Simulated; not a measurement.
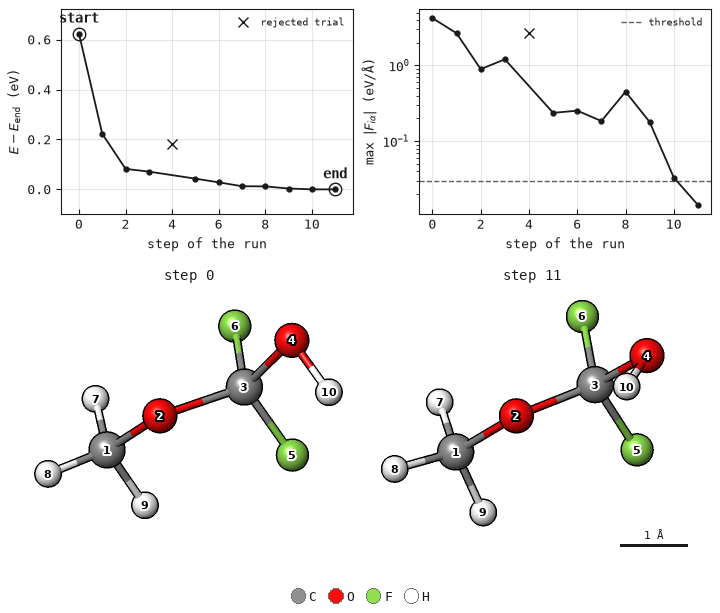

First and last geometry of a relaxation of C₂H₄F₂O₂ (coarse preliminary run), with the history of the run. Style: ball-and-stick. Shown from a free direction.

The start comes from a force field.

Level of theory: RKS PBE-D4/def2-SVP. (force threshold 0.03 eV/Å; at most 200 steps)

> Did the run converge, and what did it change?

It converged. The largest move after the best rigid fit is that of H10, 0.80 Å. Largest moves by element: H 0.80 Å, F 0.44 Å, O 0.34 Å, C 0.16 Å. Among the contacts that change: C3–O4 1.470 → 1.354 Å, C1–H8 1.030 → 1.105 Å, C3–F5 1.318 → 1.380 Å, O2–C3 1.416 → 1.369 Å. Among the angles between lasting bonds that change: C3–O4–H10 93.7° → 106.4°, F5–C3–F6 110.5° → 104.8°, H7–C1–H9 105.0° → 109.4°. Among other motions, groups turn about C3–O4 by about 75°. The energy falls by 0.624 eV in 10 accepted moves (11 points after the start). Largest force component: 4.2 eV/Å at the start, 0.014 eV/Å at the end. The line search rejected the trial step at point 4 of the run, counted from 0.

A run of the calculation behind this (10 atoms in its input) took 12 s (wall time) on 4 threads of Arm Neoverse V2. Launch command: `dft run in.yaml --threads 4 --pin off --events-out ev --progress --plain --max-ram 10444MiB`. The host was shared, and the program was a development build.
